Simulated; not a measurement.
System: W(100).

The structure is that after relaxation.

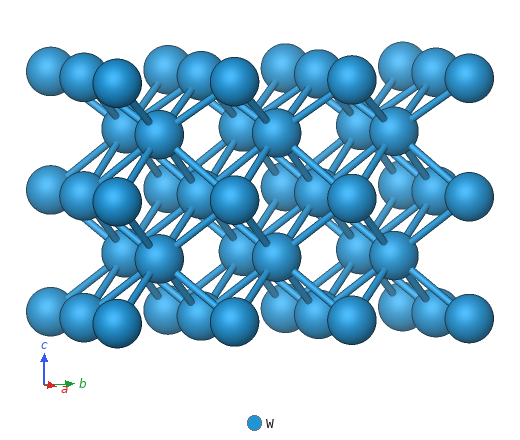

The structure (tungsten blue). 2×3×1 cells are drawn. Some periodic images of atoms are drawn too.

The cell holds 5 atoms: 5 W. Cell: a = 3.160 Å, b = 3.160 Å, c = 24.320 Å, α = 90.0°, β = 90.0°, γ = 90.0°. Vacuum lies along c.

```xyz
5
Lattice="3.1600 0.0000 0.0000 0.0000 3.1600 0.0000 0.0000 0.0000 24.3200" Properties=species:S:1:pos:R:3
W     0.0000    0.0000    9.0000
W     1.5800    1.5800   10.5800
W     0.0000    0.0000   12.1592
W     1.5800    1.5800   13.8038
W     0.0000    0.0000   15.2342
```

Method: plane-wave DFT, PBE, built-in PAW. Settings: cutoff 420 eV, 12×12×1 k-mesh, smearing width 0.1 eV, metal W, face 100, adsorbate K, site hollow, 5 layers, coverage 0, PAW set soft 2. Values taken over the cell's volume include its vacuum.

Running mean over 1.58 Å of the planar mean; the ramp of the sawtooth is left out.

What does the calculation give for the electron's electrostatic potential energy less the Fermi level against z?

In the vacuum the potential turns flat, and its height over the Fermi level, 4.25 eV, is the work function of the face beside that plateau.

The electron's electrostatic potential energy less the Fermi level by z:

```csv
z (Å),electron's electrostatic potential energy less the Fermi level (eV)
4,4.25
6,4.16
8,-2.58
10,-12.4
12,-12.6
14,-13.4
16,-5.21
18,3.99
20,4.14
```

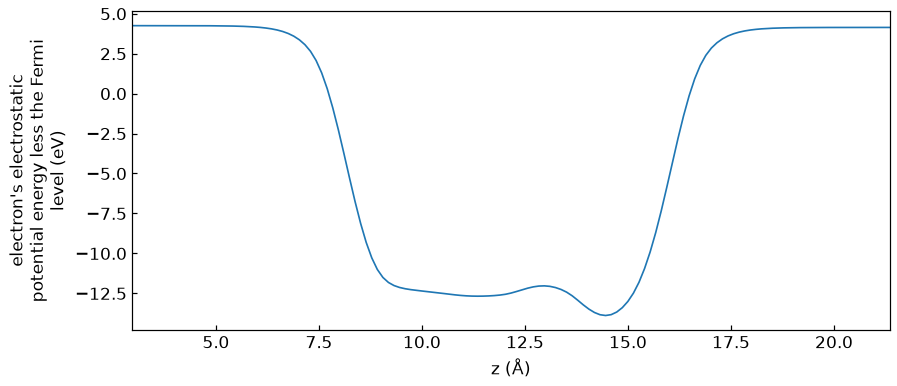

Electron's electrostatic potential energy less the Fermi level against z.

Wall times in the study that this comes from, which may hold more runs than are used here (PBE, cutoff 420 eV), all on 4 threads of Arm Neoverse V1, shared host:

| run | formula | atoms | k-mesh | wall time |
| --- | --- | --- | --- | --- |
| relaxation of atoms | W | 5 | 12×12×1 | 32 s |
| relaxation of atoms | KW45 | 46 | 4×4×1 | 60 min |
| relaxation of atoms and DOS | KW20 | 21 | 6×6×1 | 10 min |
| relaxation of atoms and DOS | KW10 | 22 | 6×6×1 | 6.8 min |

[Logs are printed without paths, hosts, clocks, repeated set-up lines and the standing remarks that a program may print on its own settings, such as how far it seeks lower states.]

[Hosts, paths, dates, database ids (printed as entryN), source tags and the programs' standing remarks are cut or masked in the printed files.]

[Maps of the electrostatic potential energy from the program leave out the sawtooth potential of an applied field or a dipole correction, so their vacuum need not be flat; planar profiles and work functions include it.]
